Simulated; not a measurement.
# Two self-consistent states of CoPb2F3

Aim: solve CoPb2F3 (a known structure type filled with other elements, at an estimated volume) from each of its saved states, at one geometry and mesh, and see which is lowest and how they differ.

Computed, not measured: unnamed code, DFT, PBE, with U_eff = 1.66 eV on Co d and an intersite V, plane waves, PAW.

## 1. The system as given

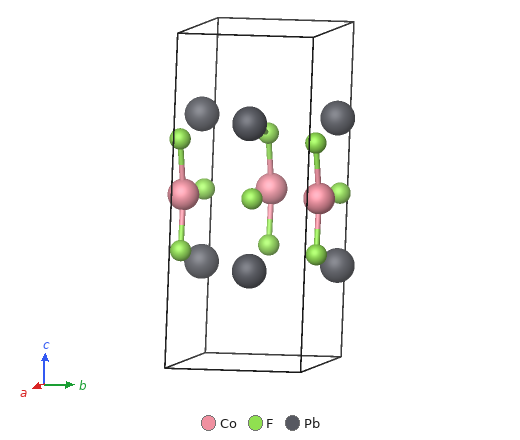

The cell, seen slightly off an axis (cobalt pink, fluorine green, lead dark grey). The cell drawn here is the conventional one.

Symmetry: Cm, No. 8, monoclinic system. The conventional cell has a = 5.160 Å, b = 4.865 Å, c = 11.574 Å, α = 90.00°, β = 98.14°, γ = 90.00°. Around Co (site symmetry m) lie 6 F at 1.95 to 2.67 Å. F (site symmetry m) has 4 Co at 2.44 to 2.67 Å and 2 Pb at 2.50 to 2.65 Å as nearest neighbours. F (site symmetry m) has 1 Co at 2.01 Å and 3 Pb at 2.44 to 2.51 Å as nearest neighbours. Pb (site symmetry m) has 4 F at 2.44 to 2.65 Å as nearest neighbours. Around Pb (site symmetry m) lie 5 F at 2.50 to 2.75 Å. Around F (site symmetry m) lie 1 Co at 1.95 Å and 4 Pb at 2.52 to 2.75 Å.

In its conventional cell, by symmetry (the run takes the cell typed in the input):

```cif
data_structure
_symmetry_space_group_name_H-M 'Cm'
_symmetry_Int_Tables_number 8
_cell_length_a 5.1597
_cell_length_b 4.8654
_cell_length_c 11.5744
_cell_angle_alpha 90.000
_cell_angle_beta 98.140
_cell_angle_gamma 90.000
_cell_volume 287.63
loop_
_atom_site_label
_atom_site_type_symbol
_atom_site_symmetry_multiplicity
_atom_site_Wyckoff_symbol
_atom_site_fract_x
_atom_site_fract_y
_atom_site_fract_z
_atom_site_occupancy
Co1 Co 2 a 0.20200 0.50000 0.50500 1
F1 F 2 a 0.68300 0.50000 0.49700 1
F2 F 2 a 0.33700 0.50000 0.67700 1
Pb1 Pb 2 a 0.81200 0.50000 0.72700 1
Pb2 Pb 2 a 0.68200 0.50000 0.28100 1
F3 F 2 a 0.21800 0.50000 0.33800 1
```

The states: A, no atom with a moment over 0.3 μB (no spin polarisation); B, Co1 up (collinear spin). Each run reads its own saved solution as saved_state.

## 2. State A: the run

The input, input.yaml:

```yaml
crystal:
  lattice:
    - [2.57983, 2.432691, 0.0]
    - [2.57983, -2.432691, 0.0]
    - [1.63884, 0.0, -11.457748]
  atoms:
    - { symbol: Co, position: [0.702, 0.702, 0.495] }
    - { symbol: F, position: [0.183, 0.183, 0.503] }
    - { symbol: F, position: [0.837, 0.837, 0.323] }
    - { symbol: Pb, position: [0.312, 0.312, 0.273] }
    - { symbol: Pb, position: [0.182, 0.182, 0.719] }
    - { symbol: F, position: [0.718, 0.718, 0.662] }
kpoints:
  mp_grid: { grid: [5, 5, 2], shift: [0.5, 0.5, 0.0] }
magnetization:
  spin_polarized: false
scf:
  occupations: { method: fermi_dirac }
  lower_state_search: "off"
  max_iter: 200
hamiltonian:
  pseudopotentials: { kind: paw }
  xc: pbe
  hubbard:
    projectors: all-electron-ortho-atomic
    sites:
      - { species: Co, l: d, u_eff: 1.66 }
      - { species: F, l: p, u_eff: 0.0 }
    v: [{ species: [Co, F], l: [d, p], v: 0.64, r_cut: 2.336 }]
basis:
  ecutwfc: 420
  fft_grid_basis: typed
output:
  forces: true
  stress: true
  eigenvalues: true
  bader: true
  populations: true
  elf: true
  write_potential: true
  volumetric_format: npy
  dos:
    e_range: [-12, 8]
    de: 0.05
    projected: { site_lists: { Co: [Co], F: [F], Pb: [Pb] } }
checkpoint:
  read: saved_state
```

Standard output:

```text
Warning: checkpoint.read: basis.xc_grid differs: saved 1, current 2 (points along each axis for each point of the dense box; where the key is left out runs that use forces, runs that use the stress, dielectric runs by a finite field, finite-displacement phonons, runs of phonons.displacement_patterns under a GGA or a meta-GGA, phonons by method: dfpt, dielectric runs by the response, runs on support functions, runs on PAW files under a meta-GGA or a hybrid on one, runs at kind: all_electron or under a hybrid on a GGA, runs under a text's formulas of a gradient, and runs on PAW files that evaluate rPW86 or Becke's exchange or LYP's correlation can take a finer level, which can go by the root key accuracy; a number is taken as typed: the saved number, typed, holds this deck to the state's level, where the deck is accepted there); the SCF iterates at this deck's level from the saved density; a trajectory continued from that state goes on on another energy surface; basis.xc_grid: 1, typed and accepted, keeps it on the saved one
Warning: RAYON_NUM_THREADS=1 ignored (pool sized by the plan → 1); use --threads N
Co: projections on atomic orbitals take those of the free atom [Ne] 3s2 3p6 3d7 4s2, of charge +0.00 (hamiltonian.pseudopotentials.projection_atoms); the dataset's partial waves leave at most 1.4e-6 of an orbital's norm unspanned inside its sphere
F: projections on atomic orbitals take those of the free atom [He] 2s2 2p5, of charge +0.00 (hamiltonian.pseudopotentials.projection_atoms); the dataset's partial waves leave at most 1.6e-8 of an orbital's norm unspanned inside its sphere
Pb: projections on atomic orbitals take those of the free atom [Xe 4f14] 5d10 6s2 6p2, of charge +0.00 (hamiltonian.pseudopotentials.projection_atoms); the dataset's partial waves leave at most 2.1e-5 of an orbital's norm unspanned inside its sphere
Engine: dft, aarch64-unknown-linux-gnu
Pseudopotentials: kind: paw
Pseudopotential: Co, paw, valence charge 17, recommended cutoff 420 eV (normal), Co.paw
Pseudopotential: F, paw, valence charge 7, recommended cutoff 420 eV (normal), F.paw
Pseudopotential: Pb, paw, valence charge 14, recommended cutoff 420 eV (normal), Pb.paw
Functional definition: PBE
  parameter kappa = 0.804
  parameter beta = 0.06672455060314922
  exchange = pbe_x(kappa = kappa, mu = beta*pi^2/3)
  correlation = pbe_c(beta = beta)
Crystal: 6 atoms, lattice volume = 143.816 Å³
Basis set: ecut = 420 eV, 2779 PW (Γ), exchange–correlation on 48×48×160 points (8 copies of the dense FFT grid, shifted against one another)
Bands: 40, of which v1, the nominal top of the filled ones, is band 33 counted from 1 (32 counted from 0)
Symmetry: 2 space group operations
Space group: Cm (ITA 8), of the structure as read, at distance tolerance 5.2e-5 Å
k-points: 18 of 50 (time reversal used)
Non-local potential: Co, projectors of the file, l = 0: 3, l = 1: 2, l = 2: 3, l = 3: 1
Non-local potential: F, projectors of the file, l = 0: 2, l = 1: 2, l = 2: 1
Non-local potential: Pb, projectors of the file, l = 0: 2, l = 1: 2, l = 2: 2, l = 3: 2
PAW form: soft (Blöchl's): semilocal exchange-correlation on the pseudo side does not see the compensation charge
PAW one-centre angular grid: Co, 590 points (default); XC on 64 Gauss nodes
PAW one-centre angular grid: F, 110 points (default); XC on 64 Gauss nodes
PAW one-centre angular grid: Pb, 590 points (default); XC on 64 Gauss nodes
Initial density: read from a saved state, or passed on in memory by an earlier SCF of this step, an earlier step, the calling program or the single point that the run made first
Initial wavefunctions: pseudopotential atomic-orbital guess
Functional: x = pbe(κ = 0.804, μ = 0.2195149727645171), c = pbe(β = 0.06672455060314922)
iter 1 solved again at ethr=7.02e-5 eV; its pass at ethr=3.10e-3 eV (dr2=4.63e-2 eV) is discarded
SCF iter   1: F=—  HF=-31358.766132 eV  |F-HF|=—  |Δ(HF+E_count)|=         —  Δρ=1.65e-2  dr2=4.37e-2  ethr=7.02e-5  ⟨swp⟩=1.8  Hψ=3904  notcnv=0
preconditioner: auto → LDOS  [metal: Δε(μ)=0.003 eV  Ē_g=13.722 eV  σ=0.100 eV  W_gap=0.01  n_scr=32 (ndim 8)  ℏωp=23.6 eV  f_vac=0.277  D(μ)=5.44/eV (n_scr^D=46)  β→1.0]
SCF iter   2: F=—  HF=-31359.265343 eV  |F-HF|=—  |Δ(HF+E_count)|=   4.99e-1  Δρ=5.71e-3  dr2=2.28e-2  ethr=6.62e-5  ⟨swp⟩=2.3  Hψ=1494  notcnv=0
SCF iter   3: F=—  HF=-31359.258149 eV  |F-HF|=—  |Δ(HF+E_count)|=   7.19e-3  Δρ=6.47e-3  dr2=8.55e-2  ethr=3.45e-5  ⟨swp⟩=2.1  Hψ=1442  notcnv=0  recentre
SCF iter   4: F=—  HF=-31359.262623 eV  |F-HF|=—  |Δ(HF+E_count)|=   4.47e-3  Δρ=1.33e-3  dr2=3.07e-3  ethr=3.45e-5  ⟨swp⟩=2.0  Hψ=922  notcnv=0
SCF iter   5: F=—  HF=-31359.265089 eV  |F-HF|=—  |Δ(HF+E_count)|=   2.47e-3  Δρ=3.99e-3  dr2=1.99e-2  ethr=4.65e-6  ⟨swp⟩=2.0  Hψ=908  notcnv=0  recentre
SCF iter   6: F=—  HF=-31359.264609 eV  |F-HF|=—  |Δ(HF+E_count)|=   4.80e-4  Δρ=2.19e-3  dr2=5.91e-3  ethr=4.65e-6  ⟨swp⟩=1.2  Hψ=756  notcnv=0
SCF iter   7: F=—  HF=-31359.264476 eV  |F-HF|=—  |Δ(HF+E_count)|=   1.34e-4  Δρ=8.67e-4  dr2=1.51e-3  ethr=4.65e-6  ⟨swp⟩=2.0  Hψ=817  notcnv=0
SCF iter   8: F=—  HF=-31359.264493 eV  |F-HF|=—  |Δ(HF+E_count)|=   1.78e-5  Δρ=8.34e-4  dr2=1.41e-3  ethr=2.29e-6  ⟨swp⟩=1.0  Hψ=720  notcnv=0
SCF iter   9: F=—  HF=-31359.264485 eV  |F-HF|=—  |Δ(HF+E_count)|=   8.04e-6  Δρ=2.99e-4  dr2=1.93e-4  ethr=2.14e-6  ⟨swp⟩=1.0  Hψ=720  notcnv=0
SCF iter  10: F=—  HF=-31359.264490 eV  |F-HF|=—  |Δ(HF+E_count)|=   4.43e-6  Δρ=3.36e-4  dr2=1.64e-4  ethr=2.93e-7  ⟨swp⟩=1.3  Hψ=735  notcnv=0
SCF iter  11: F=—  HF=-31359.264478 eV  |F-HF|=—  |Δ(HF+E_count)|=   1.15e-5  Δρ=3.25e-4  dr2=1.60e-4  ethr=2.49e-7  ⟨swp⟩=1.0  Hψ=720  notcnv=0
SCF iter  12: F=—  HF=-31359.264491 eV  |F-HF|=—  |Δ(HF+E_count)|=   1.27e-5  Δρ=4.30e-5  dr2=1.87e-6  ethr=2.43e-7  ⟨swp⟩=1.0  Hψ=720  notcnv=0
SCF iter  13: F=—  HF=-31359.264498 eV  |F-HF|=—  |Δ(HF+E_count)|=   6.47e-6  Δρ=4.15e-5  dr2=2.14e-6  ethr=2.83e-9  ⟨swp⟩=2.0  Hψ=1320  notcnv=0
SCF iter  14: F=—  HF=-31359.264497 eV  |F-HF|=—  |Δ(HF+E_count)|=   1.33e-7  Δρ=9.84e-5  dr2=1.56e-5  ethr=2.83e-9  ⟨swp⟩=2.0  Hψ=1302  notcnv=0  recentre
SCF iter  15: F=-31359.264498 eV  HF=-31359.264497 eV  |F-HF|=5.29e-8  |Δ(HF+E_count)|=   9.56e-8  Δρ=1.11e-5  dr2=7.84e-8  ethr=1.52e-10  ⟨swp⟩=7.6  Hψ=5049  notcnv=0
SCF 1 converged in 15 iterations: F = -31359.264498 eV  dr2 = 7.84e-8
SCF converged after 15 iterations
Free energy (F): -31359.264498 eV
Harris-Foulkes:  -31359.264497 eV  (|F-HF|=5.29e-8)
Internal energy: -31359.080579 eV  (E = F + TS)
E sigma→0 (E₀):  -31359.172538 eV
Entropy (-TS):   -0.183919 eV (-30.653 meV/atom)
Fermi energy:    6.683118 eV
--- Per-component energies (eV) ---
  E_band       = -772.611230
  E_kinetic    = 1641.766761
  E_local      = -17543.975726  (includes V_loc(G=0)·N_el)
  E_nonlocal   = 1394.373527
  E_hartree    = 7938.448829
  E_xc         = -834.136396
  E_vxc        = -768.806747  (∫ρ·V_xc dr)
  E_hubbard    = 0.749463  (on-site DFT+U / exact-exchange correction)
  E_vhub       = -5.018019  (the Hubbard potential's part of the band-sum identity)
  E_paw        = -22934.684795  (= ΣΔE_a)
  E_vpaw       = -1367.831923  (= ΣTr[D̂ρ^β])
  E_aug_tail   = 0.006311  (compensation charges beyond the density's cutoff)
  E_ewald      = -1021.628553
  E_smearing   = -0.183919  (= −TS)
  E_closure    = 0.000000  (closes the sum)
  Σ components = -31359.264498   (vs F -31359.264498, Δ=0.00e0)
--- Forces (eV/Å), atoms counted from 1 ---
  atom   1  Co     0.63613625    -0.00000000     0.36784856
  atom   2  F     -0.15762459     0.00000000    -0.06563735
  atom   3  F     -0.64934518     0.00000000    -0.63021684
  atom   4  Pb     0.44935036     0.00000000     0.28187657
  atom   5  Pb     0.10449848     0.00000000    -0.37413390
  atom   6  F     -0.38299736     0.00000000     0.42028531
  max |Σ_I F_I| component: 2.23e-5 eV/Å
--- Stress (GPa, compression-positive) ---
        4.693250       0.000000       0.376343
        0.000000       4.245035      -0.000000
        0.376339      -0.000000      -0.951432
  P = ⅓ Tr σ = 2.6623 GPa (26.623 kbar)
--- Band table (eV; the first three rows and the last of 18) ---
  k-point 0: bands = ["-87.2677", "-51.3004", "-50.4290", "-50.1836", "-19.0729", "-18.9696", "-17.6118", "-11.6075", "-11.5862", "-11.4445", "-11.4141", "-11.4056", "-11.3980", "-11.3881", "-11.3719", "-11.3537", "-11.3440", "-3.4433", "-3.2451", "-1.0553", "-0.9136", "-0.8020", "-0.7449", "-0.0725", "-0.0321", "0.9630", "1.1305", "1.2351", "5.1780", "5.2798", "5.3722", "5.4810", "6.4092", "6.6988", "7.1074", "8.8233", "10.3098", "10.6150", "10.6695", "10.7071"]
  k-point 1: bands = ["-87.2677", "-51.3004", "-50.4290", "-50.1836", "-19.0729", "-18.9696", "-17.6118", "-11.6075", "-11.5862", "-11.4445", "-11.4141", "-11.4056", "-11.3980", "-11.3881", "-11.3719", "-11.3537", "-11.3440", "-3.4478", "-3.2395", "-1.0549", "-0.9152", "-0.8020", "-0.7449", "-0.0722", "-0.0309", "0.9630", "1.1266", "1.2296", "5.2798", "5.3342", "5.3722", "5.4614", "6.4095", "6.4851", "7.0365", "9.2658", "10.0239", "10.6110", "10.6737", "10.8303"]
  k-point 2: bands = ["-87.2677", "-51.3003", "-50.4295", "-50.1842", "-19.0270", "-18.9265", "-17.5966", "-11.5483", "-11.5289", "-11.4546", "-11.4433", "-11.4115", "-11.3998", "-11.3892", "-11.3736", "-11.3630", "-11.3423", "-3.6453", "-3.3937", "-1.2671", "-0.9318", "-0.5629", "-0.4969", "0.3123", "0.5326", "0.8711", "1.1541", "1.2067", "5.2708", "5.4988", "5.6636", "6.0524", "6.6210", "6.9497", "7.0766", "7.1966", "7.8175", "9.9069", "10.6803", "10.8018"]
  k-point 17: bands = ["-87.2677", "-51.3001", "-50.4307", "-50.1856", "-18.9977", "-18.8952", "-17.5687", "-11.4679", "-11.4616", "-11.4435", "-11.4398", "-11.3581", "-11.3494", "-11.3390", "-11.3038", "-11.2900", "-11.2747", "-2.0693", "-1.6351", "-1.5865", "-1.4944", "-1.1444", "-0.9974", "-0.6462", "-0.4397", "0.6357", "0.9161", "1.3204", "5.1359", "5.4144", "6.1113", "6.1809", "6.6598", "7.0282", "7.3134", "7.6076", "7.7923", "8.7036", "9.4112", "10.8073"]
Occupation matrices written to <dir>
--- Löwdin populations: 6 sites ---
  site symbol       q [e]
     0     Co     16.2746
     1      F      7.5535
     2      F      7.4883
     3     Pb     13.5019
     4     Pb     13.4642
     5      F      7.4879
  spilling = 0.003480 (of n_electrons = 66.000000)
--- Bader charges: 6 sites ---
  site symbol  charge [e]  shift [e]
     0     Co      0.7755     0.0000
     1      F     -0.8126     0.0005
     2      F     -0.8139     0.0000
     3     Pb      0.8143     0.0000
     4     Pb      0.8426     0.0000
     5      F     -0.8059     0.0005
  estimated error of the sums over rays = 4.5e-4 e
```

It took 56 s on 1 thread of an Arm CPU, shared host; peak memory 0.44 GiB.

## 3. State A: levels and charges

States per cell by energy window, from dos.tsv and pdos.tsv (tetrahedra; eV from the Fermi level):

```csv
from,to,total,Co d,F p,Pb s,Pb p
-8.0,-7.0,7.38,0.18,6.42,0.11,0.46
-7.0,-6.0,4.02,0.10,3.37,0.31,0.13
-6.0,-5.0,6.04,0.14,4.63,0.90,0.30
-5.0,-4.0,0.00,0.00,0.00,0.00,0.00
-4.0,-3.0,0.00,0.00,0.00,0.00,0.00
-3.0,-2.0,0.00,0.00,0.00,0.00,0.00
-2.0,-1.0,5.25,4.24,0.24,0.00,0.63
-1.0,0.0,4.49,3.12,0.18,0.01,1.01
0.0,1.0,5.56,1.81,0.44,0.15,2.87
1.0,2.0,2.38,0.16,0.24,0.06,1.73
2.0,3.0,1.71,0.05,0.16,0.02,1.21
```

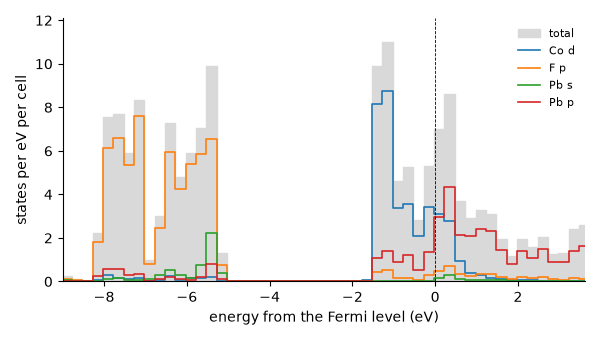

Total and projected density of states, in bins of 0.25 eV.

By element, from the tables in the log (a charge is positive for electrons lost): Löwdin charges also hold the electrons that the projection spills.

```csv
element,atoms,Bader charge (e),Bader volume (Å³),Löwdin charge (e)
Co,1,+0.78,14.1,+0.73
F,3,-0.81,12.2 to 12.7,-0.55 to -0.49
Pb,2,+0.81 to +0.84,34.2 to 34.9,+0.50 to +0.54
```

Löwdin charges rest on a small set of atomic orbitals that misses 0.3 % of the electrons, so they need not add up to the cell's charge and can differ from Bader's even in sign.

Eigenvalues of the corrected shells' occupation matrices:

```csv
atom,shell,spin,eigenvalues
Co1,d,each,0.30 0.70 0.96 0.98 0.99
F2,p,each,0.91 0.93 0.95
F3,p,each,0.91 0.92 0.95
F6,p,each,0.91 0.92 0.95
```

(Continued in part 2 of 2.)
